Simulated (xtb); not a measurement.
# C3H7GeN (SMILES C#[C][GeH]([CH3])[NH2]): GFN-FF

Aim: the energy change on altering one bond length of C3H7GeN at GFN-FF, from 2 runs. 

The results are computed with xtb 6.7.1.

7 further runs of the same task are left out: 7 set aside as unsound or not needed.

## 1. The system as given

C3H7GeN has 12 atoms, charge 0, and is taken as a singlet. SMILES: `C#[C][GeH]([CH3])[NH2]`. The shape comes from GFN2-xTB, which is rough for such elements, and wasn't checked as a minimum. This is one conformer, not always the lowest.

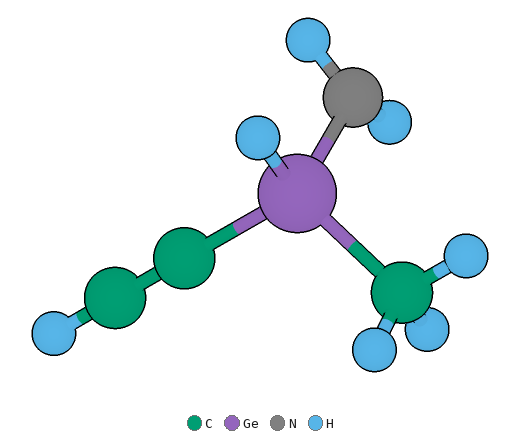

Viewed from a chosen angle; carbon teal, germanium purple, nitrogen grey, hydrogen blue.

## 2. Energy and forces at GFN-FF

Contents of struc.xyz:

```xyz
12
start
C     -1.31956000     2.31223000    -0.98385000
C     -0.57501000     1.41031000    -0.70359000
Ge     0.55115000    -0.08415000    -0.26835000
C      0.57237000    -0.36826000     1.67627000
N      0.00081000    -1.63259000    -1.04646000
H     -1.95292000     3.11998000    -1.22041000
H      1.90241000     0.19836000    -0.87051000
H      1.20388000    -1.21700000     1.92331000
H     -0.43143000    -0.57158000     2.04195000
H      0.95016000     0.50634000     2.19795000
H     -0.04246000    -1.64592000    -2.05538000
H     -0.85940000    -2.02772000    -0.69093000
```

Run with:

```console
$ xtb struc.xyz --chrg 0 --grad --gfnff --parallel 1 > xtb.out
```

The program printed:

```text
* xtb version 6.7.1
[...]
         ::                     SUMMARY                     ::
         :::::::::::::::::::::::::::::::::::::::::::::::::::::
         :: total energy              -1.832771992441 Eh    ::
         :: gradient norm              0.052364195367 Eh/a0 ::
         ::.................................................::
         :: bond energy               -1.902965303063 Eh    ::
         :: angle energy               0.015958618392 Eh    ::
         :: torsion energy             0.000698742362 Eh    ::
         :: repulsion energy           0.092471557328 Eh    ::
         :: electrostat energy        -0.033790208582 Eh    ::
         :: dispersion energy         -0.005377960521 Eh    ::
         :: HB energy                 -0.000000012806 Eh    ::
         :: XB energy                  0.000000000000 Eh    ::
         :: bonded atm energy          0.000232574451 Eh    ::
         :: external energy            0.000000000000 Eh    ::
         :: add. restraining           0.000000000000 Eh    ::
         :: total charge              -0.000000000000 e     ::
[...]
molecular dipole:
                 x           y           z       tot (Debye)
 q only:       -0.058       0.083       0.131       0.421
           -------------------------------------------------
          | TOTAL ENERGY               -1.832771992441 Eh   |
          | GRADIENT NORM               0.052364195367 Eh/α |
           -------------------------------------------------
########################################################################
[WARNING] Runtime exception occurred
-1- gfnff_setup: Could not read topology file.
########################################################################
[...]
```

Standard error:

```text
normal termination of xtb
```

Wall time 0.021 s (1 thread of Intel Xeon 6975P-C (Granite Rapids), shared host).

## 3. The distorted shape

Contents of struc.xyz:

```xyz
12

C     -1.12953200     2.06988000    -0.91287500
C     -0.38498200     1.16796000    -0.63261500
Ge     0.74117800    -0.32650000    -0.19737500
C      0.76239800    -0.61061000     1.74724500
N      0.19083800    -1.87494000    -0.97548500
H     -1.95292000     3.11998000    -1.22041000
H      2.09243800    -0.04399000    -0.79953500
H      1.39390800    -1.45935000     1.99428500
H     -0.24140200    -0.81393000     2.11292500
H      1.14018800     0.26399000     2.26892500
H      0.14756800    -1.88827000    -1.98440500
H     -0.66937200    -2.27007000    -0.61995500
```

Run with:

```console
$ xtb struc.xyz --gff --grad > out.txt 2> xtb.err
```

The program printed:

```text
* xtb version 6.7.1
[...]
         ::                     SUMMARY                     ::
         :::::::::::::::::::::::::::::::::::::::::::::::::::::
         :: total energy              -1.773636750960 Eh    ::
         :: gradient norm              0.282286632568 Eh/a0 ::
         ::.................................................::
         :: bond energy               -1.835150162089 Eh    ::
         :: angle energy               0.015953121615 Eh    ::
         :: torsion energy             0.000698742362 Eh    ::
         :: repulsion energy           0.083708878259 Eh    ::
         :: electrostat energy        -0.033666477870 Eh    ::
         :: dispersion energy         -0.005398952509 Eh    ::
         :: HB energy                 -0.000000013198 Eh    ::
         :: XB energy                  0.000000000000 Eh    ::
         :: bonded atm energy          0.000218112469 Eh    ::
         :: external energy            0.000000000000 Eh    ::
         :: add. restraining           0.000000000000 Eh    ::
         :: total charge              -0.000000000000 e     ::
[...]
molecular dipole:
                 x           y           z       tot (Debye)
 q only:       -0.037       0.050       0.144       0.398
           -------------------------------------------------
          | TOTAL ENERGY               -1.773636750960 Eh   |
          | GRADIENT NORM               0.282286632568 Eh/α |
           -------------------------------------------------
########################################################################
[WARNING] Runtime exception occurred
-1- gfnff_setup: Could not read topology file.
########################################################################
[...]
```

Standard error:

```text
normal termination of xtb
```

Run time: 0.021 s. Hardware: 1 thread of Intel Xeon 6975P-C (Granite Rapids), shared host.

## 4. Results

At GFN-FF:

| quantity | value |
| --- | --- |
| first shape: steric energy (arbitrary zero) | -1.83277 Eh |
| first shape: dipole moment (from atomic charges) | 0.42 D |
| first shape: dispersion energy | -14.12 kJ/mol |
| first shape: largest force on an atom | 1.671 eV/Å |
| distorted shape: steric energy (arbitrary zero) | -1.77364 Eh |
| distorted shape: dipole moment (from atomic charges) | 0.40 D |
| distorted shape: dispersion energy | -14.17 kJ/mol |
| distorted shape: largest force on an atom | 10.279 eV/Å |
| energy change with the C1–H6 bond stretched from 1.053 to 1.369 Å | 1.609 eV |

In words: With the C1–H6 bond stretched from 1.053 to 1.369 Å the energy rises by 1.61 eV (37 kcal/mol). The first shape isn't relaxed at this level, so the change isn't measured from a minimum. The largest force (first shape) is 1.67 eV/Å: the shape isn't a stationary point for this species at this level.
